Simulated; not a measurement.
# Y on Mo(110): change of the work function

Wanted: Δφ(θ) for Y/Mo(110), starting from the hollow site.

Main program and level: unnamed code; plane-wave DFT, PBE, built-in PAW.

**1. Starting point**

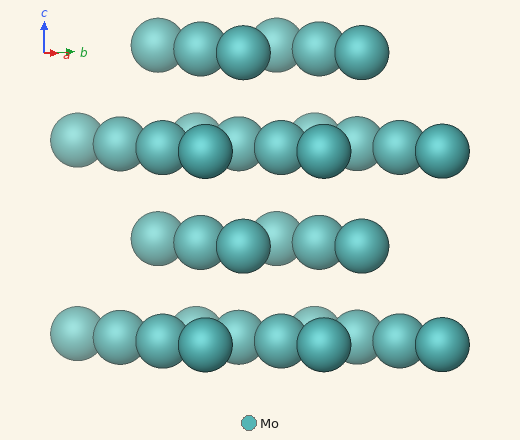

Start, viewed from the side, with the c axis up; molybdenum teal. 3×2×1 cells are drawn. Some periodic images of atoms are drawn too.

The cell holds 4 atoms: 4 Mo. Its edges and angles: a = 2.728 Å, b = 2.728 Å, c = 24.682 Å, α = 90.0°, β = 90.0°, γ = 70.5°. Vacuum lies along c.

**2. The clean slab**

The bare slab comes first, as the zero from which every change is counted. The two lowest layers are held at bulk places and the upper ones relax. The dipole correction removes the false field that a one-sided slab makes across the periodic vacuum, so each face gets a flat vacuum level of its own.

File input.yaml:

```yaml
crystal:
  lattice:
    - [2.2273863607, -1.575, 0.0]
    - [2.2273863607, 1.575, 0.0]
    - [0.0, 0.0, 24.6821590822]
  atoms:
    - { symbol: Mo, position: [0.0, 0.0, 0.3646358477] }
    - { symbol: Mo, position: [0.5, 0.5, 0.4548786159] }
    - { symbol: Mo, position: [0.0, 0.0, 0.5451213841] }
    - { symbol: Mo, position: [0.5, 0.5, 0.6353641523] }
kpoints:
  mp_grid: { grid: [12, 12, 1] }
hamiltonian:
  xc: pbe
scf:
  occupations: { method: fermi_dirac, width: 0.1 }
  convergence: { dr2_threshold: 1.0e-08 }
efield:
  axis: 3
  dipole_correction: true
  ramp_position: 0.97
  ramp_width: 0.06
relax:
  f_tol: 0.02
  max_steps: 60
  constraints: [{ sites: [0, 1] }]
output:
  write_potential: true
  write_density: true
  volumetric_format: npy
```

On the command line:

```console
$ dft run input.yaml --threads 4 --pin off --max-ram 16384MiB --backend cpu --events-out ev --progress --plain --runs-dir out
```

Numbers of over 12 decimals in the logs are rounded to 6 here.

Log:

```text
Engine: dft, aarch64-unknown-linux-gnu
Pseudopotentials: kind: paw
Pseudopotential: Mo, paw, valence charge 14, recommended cutoff 420 eV (normal), Mo.paw
Functional definition: PBE
  parameter kappa = 0.804
  parameter beta = 0.066725
  exchange = pbe_x(kappa = kappa, mu = beta*pi^2/3)
  correlation = pbe_c(beta = beta)
Crystal: 4 atoms, lattice volume = 173.177 Å³
Basis set: ecut = 420 eV, 3445 PW (Γ), exchange–correlation on 40×40×360 points (8 copies of the dense FFT grid, shifted against one another)
Bands: 34, of which v1, the nominal top of the filled ones, is band 28 counted from 1 (27 counted from 0)
Symmetry: 4 space group operations
k-points: 43 of 144
Non-local potential: Mo, projectors of the file, l = 0: 3, l = 1: 2, l = 2: 2, l = 3: 1
PAW form: soft (Blöchl's): semilocal exchange-correlation on the pseudo side does not see the compensation charge
PAW one-centre angular grid: Mo, 590 points (default); XC on 64 Gauss nodes
Initial density: superposition of atomic densities (neutral atoms: chi_scale 0, normalization atom), corrected by the library's trained network
Initial wavefunctions: pseudopotential atomic-orbital guess
Functional: x = pbe(κ = 0.804, μ = 0.219515), c = pbe(β = 0.066725)
SCF iter   1: F=—  HF=-19821.647128 eV  |F-HF|=—  |Δ(HF+E_count)|=         —  Δρ=3.78e-3  dr2=1.40e-1  ethr=1.77e-3  p=-0.000 e·Å  D=-4.77e-14 V/Å  ΔV_dip=0.00 eV  dr2_dipole=1.17e-6  V_vac-E_F(+/−)=4.86/4.86 eV  ⟨swp⟩=8.9  Hψ=15645  notcnv=0  defer=5
efield: sawtooth ramp at fractional position 0.9700 (set: `efield.ramp_position`, or a place that a band, a saddle search or an elastic batch's reference lends), width 0.0600; the density the first Hamiltonian is built on has a dipole p = -0.000 e·Å; the dipole correction subtracts the counter field D = -4.77e-14 V/Å, which shifts the + side's vacuum level by +0.00 eV against the − side's; the planar-averaged density in the ramp window peaks in size at 1.4e-5 e/Å³
automatic band count: the SCF goes on with 40 bands, as 34 were too few: the levels above may hold too much charge
preconditioner: auto → LDOS  [metal: Δε(μ)=0.026 eV  Ē_g=5.170 eV  σ=0.100 eV  W_gap=0.07  n_scr=16 (ndim 8)  ℏωp=13.8 eV  f_vac=0.563  D(μ)=3.57/eV (n_scr^D=14)  β→1.0]
SCF iter   2: F=—  HF=-19821.643445 eV  |F-HF|=—  |Δ(HF+E_count)|=   3.68e-3  Δρ=1.93e-3  dr2=1.96e-2  ethr=2.50e-4  p=0.000 e·Å  D=4.94e-6 V/Å  ΔV_dip=-0.00 eV  dr2_dipole=1.04e-6  V_vac-E_F(+/−)=4.70/4.70 eV  ⟨swp⟩=2.1  Hψ=2763  notcnv=0  defer=21
SCF iter   3: F=—  HF=-19821.641435 eV  |F-HF|=—  |Δ(HF+E_count)|=   2.01e-3  Δρ=5.02e-4  dr2=1.45e-3  ethr=3.50e-5  p=0.000 e·Å  D=3.71e-6 V/Å  ΔV_dip=-0.00 eV  dr2_dipole=1.26e-7  V_vac-E_F(+/−)=4.72/4.72 eV  ⟨swp⟩=2.2  Hψ=2388  notcnv=0  defer=21
SCF iter   4: F=—  HF=-19821.641192 eV  |F-HF|=—  |Δ(HF+E_count)|=   2.43e-4  Δρ=1.36e-4  dr2=7.48e-5  ethr=2.60e-6  p=0.000 e·Å  D=1.73e-6 V/Å  ΔV_dip=-0.00 eV  dr2_dipole=3.25e-8  V_vac-E_F(+/−)=4.71/4.71 eV  ⟨swp⟩=3.0  Hψ=2598  notcnv=0  defer=21
SCF iter   5: F=—  HF=-19821.641218 eV  |F-HF|=—  |Δ(HF+E_count)|=   2.63e-5  Δρ=3.96e-5  dr2=6.14e-6  ethr=1.34e-7  p=0.000 e·Å  D=1.87e-7 V/Å  ΔV_dip=-0.00 eV  dr2_dipole=7.65e-10  V_vac-E_F(+/−)=4.70/4.70 eV  ⟨swp⟩=2.6  Hψ=2473  notcnv=0  defer=21
SCF iter   6: F=—  HF=-19821.641292 eV  |F-HF|=—  |Δ(HF+E_count)|=   7.41e-5  Δρ=1.55e-5  dr2=8.69e-7  ethr=1.10e-8  p=-0.000 e·Å  D=-9.80e-8 V/Å  ΔV_dip=0.00 eV  dr2_dipole=2.52e-12  V_vac-E_F(+/−)=4.70/4.70 eV  ⟨swp⟩=2.1  Hψ=2413  notcnv=0  defer=21
SCF iter   7: F=—  HF=-19821.641293 eV  |F-HF|=—  |Δ(HF+E_count)|=   4.78e-7  Δρ=4.02e-6  dr2=7.37e-8  ethr=1.55e-9  p=-0.000 e·Å  D=-1.26e-7 V/Å  ΔV_dip=0.00 eV  dr2_dipole=3.54e-11  V_vac-E_F(+/−)=4.69/4.69 eV  ⟨swp⟩=2.1  Hψ=2303  notcnv=0  defer=21
SCF iter   8: F=-19821.641293 eV  HF=-19821.641293 eV  |F-HF|=4.35e-9  |Δ(HF+E_count)|=   8.38e-8  Δρ=1.47e-6  dr2=6.61e-9  ethr=1.79e-11  p=-0.000 e·Å  D=-2.54e-8 V/Å  ΔV_dip=0.00 eV  dr2_dipole=1.82e-12  V_vac-E_F(+/−)=4.69/4.69 eV  ⟨swp⟩=10.7  Hψ=11443  notcnv=0
SCF 1 converged in 8 iterations: F = -19821.641293 eV  dr2 = 6.61e-9
  greatest PAW one-centre occupation: 0.998 electrons in one spin orbital (limit 2), on the Mo atom at site 0 (counted from 0), in its partial waves of l = 0
relax step   1: F+E_penalty+E_count = -19821.64129266 eV  Δ(F+E_penalty+E_count) = +0.000e0 eV  max|allowed force component| = 6.071e-1 eV/Å  Δτ_max = 0.0000 Å  (8 SCF iters, accepted)
Bands: 40, of which v1, the nominal top of the filled ones, is band 28 counted from 1 (27 counted from 0)
Initial density: handed on by an earlier stage of this run
Initial wavefunctions: those handed on with the density
iter 1 solved again at ethr=6.81e-4 eV; its pass at ethr=3.10e-3 eV (dr2=3.81e-1 eV) is discarded
SCF iter   1: F=—  HF=-19821.655298 eV  |F-HF|=—  |Δ(HF+E_count)|=         —  Δρ=9.01e-3  dr2=3.79e-1  ethr=6.81e-4  p=0.000 e·Å  D=7.10e-7 V/Å  ΔV_dip=-0.00 eV  dr2_dipole=2.16e-3  V_vac-E_F(+/−)=4.71/4.71 eV  ⟨swp⟩=1.6  Hψ=6582  notcnv=0  defer=26
efield: sawtooth ramp at fractional position 0.9700 (set: `efield.ramp_position`, or a place that a band, a saddle search or an elastic batch's reference lends), width 0.0600; the density the first Hamiltonian is built on has a dipole p = 0.000 e·Å; the dipole correction subtracts the counter field D = 7.10e-7 V/Å, which shifts the + side's vacuum level by -0.00 eV against the − side's; the planar-averaged density in the ramp window peaks in size at 3.6e-6 e/Å³
preconditioner: auto → LDOS  [metal: Δε(μ)=0.032 eV  Ē_g=5.280 eV  σ=0.100 eV  W_gap=0.08  n_scr=16 (ndim 8)  ℏωp=13.8 eV  f_vac=0.569  D(μ)=3.64/eV (n_scr^D=14)  β→1.0]
SCF iter   2: F=—  HF=-19821.637649 eV  |F-HF|=—  |Δ(HF+E_count)|=   1.76e-2  Δρ=4.01e-3  dr2=1.08e-1  ethr=6.78e-4  p=0.007 e·Å  D=7.44e-3 V/Å  ΔV_dip=-0.18 eV  dr2_dipole=1.22e-3  V_vac-E_F(+/−)=4.51/4.69 eV  ⟨swp⟩=2.3  Hψ=2710  notcnv=0  defer=26
SCF iter   3: F=—  HF=-19821.629265 eV  |F-HF|=—  |Δ(HF+E_count)|=   8.38e-3  Δρ=1.79e-3  dr2=1.82e-2  ethr=1.92e-4  p=0.006 e·Å  D=6.37e-3 V/Å  ΔV_dip=-0.16 eV  dr2_dipole=2.87e-4  V_vac-E_F(+/−)=4.55/4.71 eV  ⟨swp⟩=2.4  Hψ=3010  notcnv=0  defer=26
SCF iter   4: F=—  HF=-19821.625513 eV  |F-HF|=—  |Δ(HF+E_count)|=   3.75e-3  Δρ=4.20e-4  dr2=7.00e-4  ethr=3.26e-5  p=0.007 e·Å  D=7.29e-3 V/Å  ΔV_dip=-0.18 eV  dr2_dipole=1.75e-5  V_vac-E_F(+/−)=4.52/4.70 eV  ⟨swp⟩=3.0  Hψ=2790  notcnv=0  defer=26
[...]
SCF iter   2: F=—  HF=-19821.665867 eV  |F-HF|=—  |Δ(HF+E_count)|=   3.93e-3  Δρ=2.32e-3  dr2=4.41e-2  ethr=1.98e-4  p=0.006 e·Å  D=6.20e-3 V/Å  ΔV_dip=-0.15 eV  dr2_dipole=3.08e-3  V_vac-E_F(+/−)=4.55/4.71 eV  ⟨swp⟩=2.0  Hψ=2819  notcnv=0  defer=26
SCF iter   3: F=—  HF=-19821.662932 eV  |F-HF|=—  |Δ(HF+E_count)|=   2.93e-3  Δρ=8.29e-4  dr2=4.40e-3  ethr=7.87e-5  p=0.006 e·Å  D=6.03e-3 V/Å  ΔV_dip=-0.15 eV  dr2_dipole=6.38e-4  V_vac-E_F(+/−)=4.55/4.70 eV  ⟨swp⟩=2.0  Hψ=2289  notcnv=0  defer=26
SCF iter   4: F=—  HF=-19821.662281 eV  |F-HF|=—  |Δ(HF+E_count)|=   6.51e-4  Δρ=2.74e-4  dr2=4.17e-4  ethr=7.86e-6  p=0.005 e·Å  D=5.32e-3 V/Å  ΔV_dip=-0.13 eV  dr2_dipole=6.02e-5  V_vac-E_F(+/−)=4.57/4.70 eV  ⟨swp⟩=3.5  Hψ=3103  notcnv=0  defer=26
SCF iter   5: F=—  HF=-19821.662247 eV  |F-HF|=—  |Δ(HF+E_count)|=   3.44e-5  Δρ=7.82e-5  dr2=1.95e-5  ethr=7.44e-7  p=0.005 e·Å  D=5.03e-3 V/Å  ΔV_dip=-0.12 eV  dr2_dipole=1.52e-6  V_vac-E_F(+/−)=4.57/4.70 eV  ⟨swp⟩=2.5  Hψ=2528  notcnv=0  defer=26
SCF iter   6: F=—  HF=-19821.662255 eV  |F-HF|=—  |Δ(HF+E_count)|=   8.41e-6  Δρ=2.97e-5  dr2=1.83e-6  ethr=3.48e-8  p=0.005 e·Å  D=4.92e-3 V/Å  ΔV_dip=-0.12 eV  dr2_dipole=6.07e-9  V_vac-E_F(+/−)=4.57/4.70 eV  ⟨swp⟩=2.1  Hψ=2353  notcnv=0  defer=26
SCF iter   7: F=—  HF=-19821.662328 eV  |F-HF|=—  |Δ(HF+E_count)|=   7.26e-5  Δρ=1.27e-5  dr2=5.23e-7  ethr=3.28e-9  p=0.005 e·Å  D=4.84e-3 V/Å  ΔV_dip=-0.12 eV  dr2_dipole=2.79e-8  V_vac-E_F(+/−)=4.58/4.70 eV  ⟨swp⟩=2.2  Hψ=2457  notcnv=0  defer=26
SCF iter   8: F=—  HF=-19821.662328 eV  |F-HF|=—  |Δ(HF+E_count)|=   8.18e-8  Δρ=2.77e-6  dr2=3.21e-8  ethr=9.33e-10  p=0.005 e·Å  D=4.83e-3 V/Å  ΔV_dip=-0.12 eV  dr2_dipole=1.62e-9  V_vac-E_F(+/−)=4.58/4.70 eV  ⟨swp⟩=2.8  Hψ=3060  notcnv=0  defer=26
SCF iter   9: F=-19821.662328 eV  HF=-19821.662328 eV  |F-HF|=6.61e-9  |Δ(HF+E_count)|=   1.92e-8  Δρ=8.01e-7  dr2=1.26e-9  ethr=1.79e-11  p=0.005 e·Å  D=4.82e-3 V/Å  ΔV_dip=-0.12 eV  dr2_dipole=8.80e-14  V_vac-E_F(+/−)=4.58/4.70 eV  ⟨swp⟩=10.0  Hψ=11105  notcnv=0
SCF 3 converged in 9 iterations: F = -19821.662328 eV  dr2 = 1.26e-9
relax step   3: F+E_penalty+E_count = -19821.66232783 eV  Δ(F+E_penalty+E_count) = -2.104e-2 eV  max|allowed force component| = 1.718e-1 eV/Å  Δτ_max = 0.0695 Å  (9 SCF iters, accepted)
SCF iter   1: F=—  HF=-19821.663910 eV  |F-HF|=—  |Δ(HF+E_count)|=         —  Δρ=8.39e-4  dr2=3.50e-3  ethr=6.23e-5  p=0.005 e·Å  D=4.82e-3 V/Å  ΔV_dip=-0.12 eV  dr2_dipole=1.17e-4  V_vac-E_F(+/−)=4.57/4.69 eV  ⟨swp⟩=2.4  Hψ=3395  notcnv=0  defer=26
efield: sawtooth ramp at fractional position 0.9700 (set: `efield.ramp_position`, or a place that a band, a saddle search or an elastic batch's reference lends), width 0.0600; the density the first Hamiltonian is built on has a dipole p = 0.005 e·Å; the dipole correction subtracts the counter field D = 4.82e-3 V/Å, which shifts the + side's vacuum level by -0.12 eV against the − side's; the planar-averaged density in the ramp window peaks in size at 4.2e-6 e/Å³
preconditioner: auto → LDOS  [metal: Δε(μ)=0.010 eV  Ē_g=5.198 eV  σ=0.100 eV  W_gap=0.02  n_scr=16 (ndim 8)  ℏωp=13.8 eV  f_vac=0.567  D(μ)=3.47/eV (n_scr^D=14)  β→1.0]
SCF iter   2: F=—  HF=-19821.663782 eV  |F-HF|=—  |Δ(HF+E_count)|=   1.29e-4  Δρ=4.26e-4  dr2=1.37e-3  ethr=6.24e-6  p=0.004 e·Å  D=4.06e-3 V/Å  ΔV_dip=-0.10 eV  dr2_dipole=2.10e-5  V_vac-E_F(+/−)=4.60/4.70 eV  ⟨swp⟩=2.0  Hψ=2569  notcnv=0  defer=26
SCF iter   3: F=—  HF=-19821.663686 eV  |F-HF|=—  |Δ(HF+E_count)|=   9.57e-5  Δρ=1.70e-4  dr2=1.67e-4  ethr=2.44e-6  p=0.004 e·Å  D=4.18e-3 V/Å  ΔV_dip=-0.10 eV  dr2_dipole=3.14e-6  V_vac-E_F(+/−)=4.59/4.69 eV  ⟨swp⟩=2.0  Hψ=2242  notcnv=0  defer=26
SCF iter   4: F=—  HF=-19821.663652 eV  |F-HF|=—  |Δ(HF+E_count)|=   3.40e-5  Δρ=4.02e-5  dr2=5.53e-6  ethr=2.98e-7  p=0.004 e·Å  D=4.07e-3 V/Å  ΔV_dip=-0.10 eV  dr2_dipole=5.64e-7  V_vac-E_F(+/−)=4.60/4.70 eV  ⟨swp⟩=3.4  Hψ=3040  notcnv=0  defer=26
SCF iter   5: F=—  HF=-19821.663725 eV  |F-HF|=—  |Δ(HF+E_count)|=   7.28e-5  Δρ=1.23e-5  dr2=5.70e-7  ethr=9.88e-9  p=0.004 e·Å  D=3.99e-3 V/Å  ΔV_dip=-0.10 eV  dr2_dipole=4.14e-8  V_vac-E_F(+/−)=4.60/4.70 eV  ⟨swp⟩=2.7  Hψ=2634  notcnv=0  defer=26
SCF iter   6: F=—  HF=-19821.663725 eV  |F-HF|=—  |Δ(HF+E_count)|=   2.09e-7  Δρ=3.79e-6  dr2=5.80e-8  ethr=1.02e-9  p=0.004 e·Å  D=3.95e-3 V/Å  ΔV_dip=-0.10 eV  dr2_dipole=2.21e-9  V_vac-E_F(+/−)=4.60/4.70 eV  ⟨swp⟩=2.3  Hψ=2338  notcnv=0  defer=26
SCF iter   7: F=-19821.663725 eV  HF=-19821.663725 eV  |F-HF|=3.94e-9  |Δ(HF+E_count)|=   3.95e-8  Δρ=1.56e-6  dr2=8.46e-9  ethr=1.79e-11  p=0.004 e·Å  D=3.94e-3 V/Å  ΔV_dip=-0.10 eV  dr2_dipole=2.54e-10  V_vac-E_F(+/−)=4.60/4.70 eV  ⟨swp⟩=10.8  Hψ=11522  notcnv=0
SCF 4 converged in 7 iterations: F = -19821.663725 eV  dr2 = 8.46e-9
relax step   4: F+E_penalty+E_count = -19821.66372504 eV  Δ(F+E_penalty+E_count) = -1.397e-3 eV  max|allowed force component| = 6.160e-3 eV/Å  Δτ_max = 0.0105 Å  (7 SCF iters, accepted)
NSCF: frozen V_eff on 43 k-points
the band table was solved once a step of the walk had ended and its energy, with any forces and stress, was formed, with the checks that follow a solve (8311 applications of the Hamiltonian). They found nothing against the state; the energy, forces and stress were not computed again (output.eigenvalues in the input reference)
SCF converged after 7 iterations
Free energy (F): -19821.663725 eV
Harris-Foulkes:  -19821.663725 eV  (|F-HF|=3.94e-9)
Internal energy: -19821.546906 eV  (E = F + TS)
E sigma→0 (E₀):  -19821.605316 eV
Entropy (-TS):   -0.116819 eV (-29.205 meV/atom)
Fermi energy:    4.749028 eV
Dipole field:    D = 0.003959 V/Å  (p = 0.003789 e·Å, saw-weighted, corrected)
Work function:   Φ+ = 4.5981 eV   Φ− = 4.6959 eV
Levels:          The Fermi level and band energies are counted from a zero that moves with the ramp; work functions are not
--- Per-component energies (eV) ---
  E_band       = -1128.803111
  E_kinetic    = 1758.636080
  E_local      = -73076.345041  (includes V_loc(G=0)·N_el)
  E_nonlocal   = 573.008628
  E_hartree    = 35551.715061
  E_xc         = -730.509319
  E_vxc        = -911.323819  (∫ρ·V_xc dr)
  E_paw        = -12805.328644  (= ΣΔE_a)
  E_vpaw       = -576.218630  (= ΣTr[D̂ρ^β])
  E_aug_tail   = 0.000170  (compensation charges beyond the density's cutoff)
  E_efield     = 0.000007  (sawtooth field / dipole correction)
  E_vefield    = 0.002053  (∫n·V_field dr)
  E_ewald      = 28907.276150
  E_smearing   = -0.116819  (= −TS)
  E_closure    = -0.000000  (closes the sum)
  Σ components = -19821.663725   (vs F -19821.663725, Δ=0.00e0)
--- Forces (eV/Å), atoms counted from 1 ---
  atom   1  Mo     0.00000000     0.00000000     0.48968418
  atom   2  Mo     0.00000000    -0.00000000    -0.48732710
  atom   3  Mo     0.00000000    -0.00000000    -0.00615965
  atom   4  Mo     0.00000000     0.00000000     0.00374722
  max |Σ_I F_I| component: 5.54e-5 eV/Å
--- Band table (eV; the first three rows and the last of 43) ---
  k-point 0: bands = [... 24 lower, 3.2679, 3.3587, 3.5222, 3.7666, 4.8655, 5.1015, 5.8499, 5.9160, ... 8 higher]
  k-point 1: bands = [... 24 lower, 3.1262, 3.2374, 3.5562, 3.9741, 4.5550, 5.1890, 5.4643, 5.7715, ... 8 higher]
  k-point 2: bands = [... 24 lower, 2.9540, 3.0742, 3.7021, 3.9784, 4.4501, 4.6794, 5.6510, 5.7078, ... 8 higher]
  k-point 42: bands = [... 24 lower, 3.2412, 5.2680, 5.2859, 5.5507, 5.7353, 6.1980, 7.4154, 7.7054, ... 8 higher]
--- Relaxed structure (4 steps of the walk, 3 accepted, 0 SCFs on fresh bases) ---
  F+E_penalty+E_count = -19821.66372504 eV   max|allowed force component| = 6.160e-3 eV/Å
  atoms:
    - { symbol: Mo, position: [0.0, 0.0, 0.364636] }
    - { symbol: Mo, position: [0.500000, 0.500000, 0.454879] }
    - { symbol: Mo, position: [-3.918100186470955e-19, 3.918100186470955e-19, 0.546022] }
    - { symbol: Mo, position: [0.500000, 0.500000, 0.632974] }
```

Run time: 20 s. Hardware: 4 threads of Arm Neoverse V2, shared host; peak memory 0.58 GiB; 76 s of CPU time.

Step by step:

```csv
step,energy less that of the first step (eV),largest force component (eV/Å)
1,0.0000,0.6071
2,0.0156,0.8030
3,-0.0210,0.1718
4,-0.0224,0.0062
```

Relaxation step 2 was tried and not accepted.

The run keeps the 4 symmetry operations that it works with, so distortions that break them were not tested.

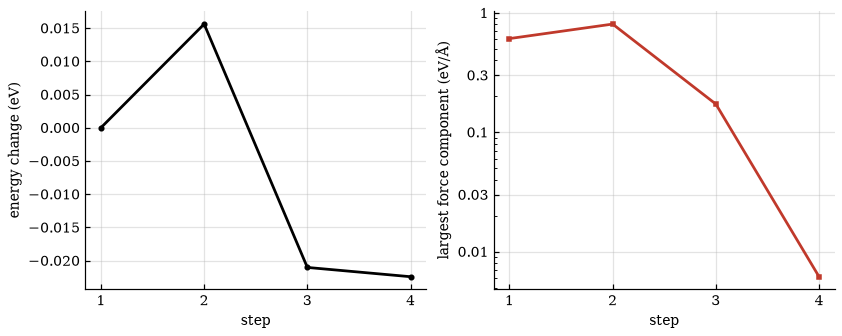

Energy and largest force along the relaxation.

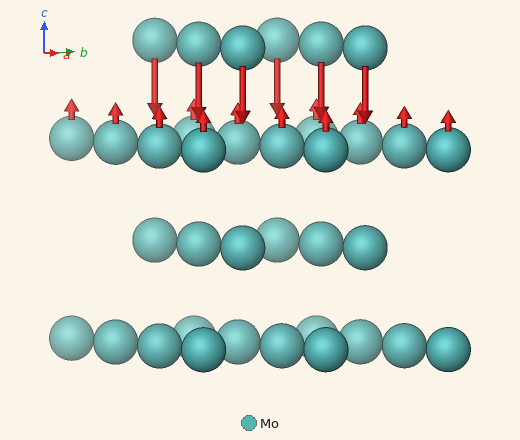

Displacements in the relaxation, exaggerated; the longest in the cell stands for 0.06 Å. 3×2×1 cells are drawn. Some periodic images of atoms are drawn too.

The atoms that moved most (Å):

```csv
atom,dx,dy,dz,length
Mo4,0.000,0.000,-0.059,0.059
Mo3,0.000,0.000,0.022,0.022
```

The relaxed structure:

```xyz
4
Lattice="2.2274 -1.5750 0.0000 2.2274 1.5750 0.0000 0.0000 0.0000 24.6822" Properties=species:S:1:pos:R:3
Mo    0.0000    0.0000    9.0000
Mo    2.2274    0.0000   11.2274
Mo    0.0000    0.0000   13.4770
Mo    2.2274    0.0000   15.6232
```

This step gave:

```
energy at zero smearing        : -19821.6053 eV
work function, upper face      : 4.598 eV
work function, lower face      : 4.696 eV
dipole along the normal        : 0.003789 e·Å
step between the vacuum levels : -0.09771 eV
```

Running mean over 2.227 Å of the planar mean; the ramp of the sawtooth is left out. The electron's electrostatic potential energy less the Fermi level by z:

```csv
z (Å),electron's electrostatic potential energy less the Fermi level (eV)
4,4.69
5,4.68
6,4.55
7,3.21
8,-5.98
9,-12.4
10,-12.7
11,-12.9
12,-12.7
13,-12.8
14,-13.4
15,-13.3
16,-11.5
17,-1.49
18,3.99
19,4.54
20,4.59
21,4.60
```

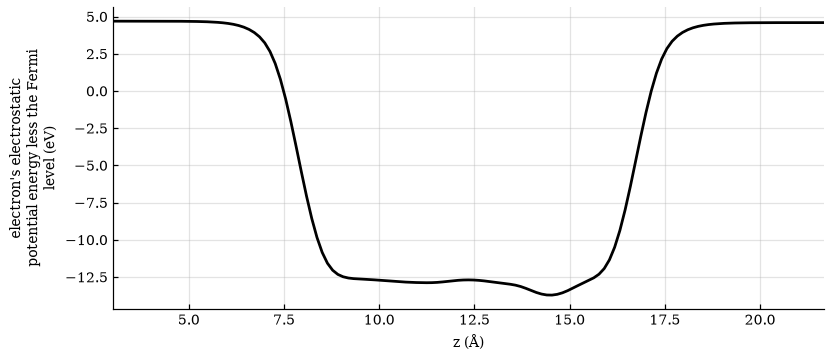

Electron's electrostatic potential energy less the Fermi level against z.

The relaxation took 4 steps and lowered the energy by 0.022 eV; the largest force on the free atoms ends at 0.0062 eV/Å.

The work function of the upper face is 4.60 eV.

(Continued in part 2 of 4.)

[Logs are printed without paths, hosts, clocks, repeated set-up lines and the standing remarks that a program may print on its own settings, such as how far it seeks lower states.]

[Hosts, paths, dates, database ids (printed as entryN), source tags and the programs' standing remarks are cut or masked in the printed files.]

[Maps of the electrostatic potential energy from the program leave out the sawtooth potential of an applied field or a dipole correction, so their vacuum need not be flat; planar profiles and work functions include it.]
